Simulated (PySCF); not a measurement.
**C5H9NOSi: excited-state calculation**

The run: excited-state calculation of C5H9NOSi. Method and program: TDDFT X3LYP/pcseg-1, vertical, gas phase, core orbitals frozen in the response (PySCF 2.14.0).

The geometry comes from this level: GFN2-xTB. It belongs to a series of runs on one base structure; here: X3LYP/pcseg-1; 3 states; guess huckel.

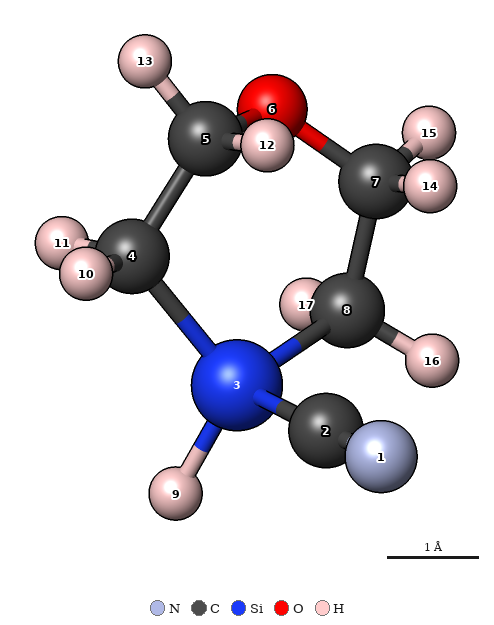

Figure 1. The structure (ball-and-stick view, seen at a tilt; atoms are numbered from 1 in the order of the input). Bond lengths as drawn: C–C 1.53 Å, C–H 1.09 to 1.10 Å, C–N 1.15 Å, C–O 1.41 Å, C–Si 1.87 to 1.90 Å and H–Si 1.46 Å.

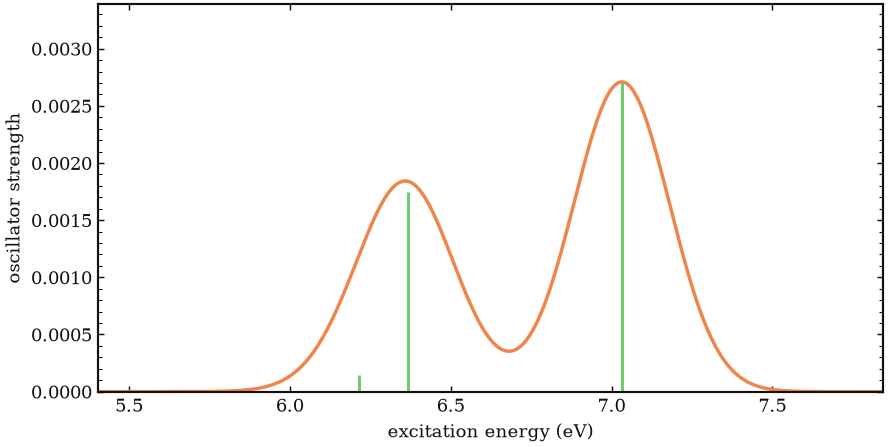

Figure 2. Computed excitations as sticks (degenerate states added up, dark ones marked on the axis), with a Gaussian envelope of 0.35 eV full width at half maximum, scaled to the tallest. Of the 3 states the lowest lies at 6.22 eV (f = 0.000); the strongest line is at 7.03 eV, or 176 nm (f = 0.003).

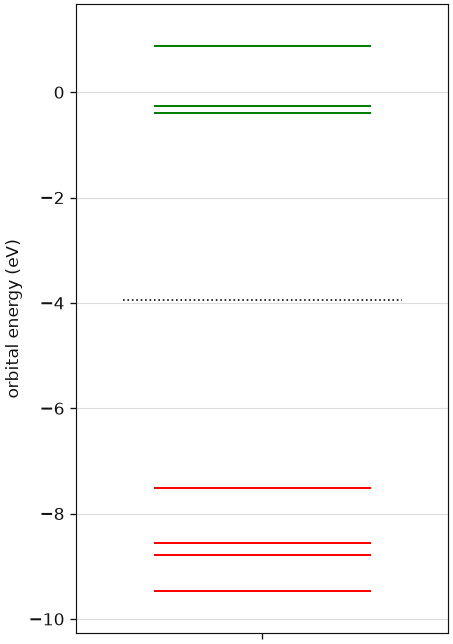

Figure 3. Orbital energies near the frontier; the dotted line parts filled from empty levels, and levels within 0.02 eV of each other stand side by side. Highest filled −7.51 eV, lowest empty −0.40 eV, 7.11 eV apart.

These pictures come from the run below.

## The input
```
{"job": {"kind": "uv", "xc": "X3LYP", "basis": "pcseg-1", "nstates": 3, "ntriplets": 5, "tda": false, "scf": {"guess": "huckel"}}, "charge": 0, "multiplicity": 1}
N      2.290397    -1.922331     1.668015
C      1.823564    -1.420654     0.749688
Si     1.036781    -0.587485    -0.733203
C     -0.778123    -1.152609    -0.798055
C     -1.580576    -0.408263     0.275451
O     -1.468758     0.993065     0.194902
C     -0.236326     1.509502     0.638900
C      0.919948     1.269457    -0.338790
H      1.832233    -0.920966    -1.915314
H     -0.893281    -2.224660    -0.641772
H     -1.204323    -0.919319    -1.774488
H     -1.267235    -0.750455     1.274492
H     -2.648745    -0.614102     0.159986
H      0.015559     1.079823     1.621431
H     -0.408068     2.582489     0.765277
H      1.835850     1.667606     0.096654
H      0.724105     1.830932    -1.253084
```

The first line tells a small driver script what to run in PySCF; the rest is the geometry in Å.

Run as:
```bash
OMP_NUM_THREADS=1 python <driver script> task.json out
```

## Output
```
final grid: 138520 points
cycle   1  E = -605.2079847302  dE =  6.002e+00  |g| = 5.716e+00  |ddm| = 9.113e+00
cycle   2  E = -573.4376002388  dE =  3.177e+01  |g| = 8.599e+00  |ddm| = 4.964e+01
cycle   3  E = -603.2505902062  dE = -2.981e+01  |g| = 3.888e+00  |ddm| = 5.039e+01
cycle   4  E = -603.2662191050  dE = -1.563e-02  |g| = 5.847e+00  |ddm| = 1.775e+01
cycle   5  E = -613.8168063668  dE = -1.055e+01  |g| = 2.156e+00  |ddm| = 1.045e+01
cycle   6  E = -615.0120446324  dE = -1.195e+00  |g| = 7.466e-01  |ddm| = 2.308e+00
cycle   7  E = -615.0797841802  dE = -6.774e-02  |g| = 5.884e-01  |ddm| = 1.248e+00
cycle   8  E = -615.1652098535  dE = -8.543e-02  |g| = 1.270e-01  |ddm| = 4.755e-01
cycle   9  E = -615.1679665514  dE = -2.757e-03  |g| = 1.170e-01  |ddm| = 1.847e-01
cycle  10  E = -615.1710312838  dE = -3.065e-03  |g| = 2.899e-02  |ddm| = 9.222e-02
cycle  11  E = -615.1712168940  dE = -1.856e-04  |g| = 1.347e-02  |ddm| = 4.098e-02
cycle  12  E = -615.1712630031  dE = -4.611e-05  |g| = 1.862e-03  |ddm| = 1.524e-02
cycle  13  E = -615.1712638389  dE = -8.358e-07  |g| = 4.351e-04  |ddm| = 2.167e-03
cycle  14  E = -615.1712638869  dE = -4.802e-08  |g| = 1.010e-04  |ddm| = 5.052e-04
cycle  15  E = -615.1712638893  dE = -2.392e-09  |g| = 2.934e-05  |ddm| = 1.140e-04
cycle  16  E = -615.1712638896  dE = -2.265e-10  |g| = 5.877e-06  |ddm| = 3.639e-05
converged SCF energy = -615.1712638896

Static polarisability (au): isotropic 79.044, principal 75.010 76.463 85.658

Singlet excitations
state   eV       nm        f      main configurations
  1   6.2165    199.4   0.00015   H->L 0.99
  2   6.3660    194.8   0.00175   H->L+1 0.99
  3   7.0318    176.3   0.00271   H-1->L+1 0.78, H-4->L+1 0.12

Triplet excitations (Tamm-Dancoff, eV): 6.0132 6.1461 6.2820 6.5214 6.5286
```

## Summary

| quantity | value |
| --- | --- |
| outcome | converged |
| total energy | −615.171264 hartree |
| HOMO | −7.51 eV |
| LUMO | −0.40 eV |
| dipole moment | 2.99 D |
| mean polarisability | 79.04 a.u. |
| lowest singlet excitation | 6.22 eV |
| hardware | 1 CPU thread, shared host |
| wall time | 40 s |
| peak memory | 0.68 GiB |

## Remarks

Settings chosen away from the usual ones: X3LYP/pcseg-1; 3 states; guess huckel.

Hardware: one thread of Intel Xeon Platinum 8259CL. The machine was shared with other jobs.
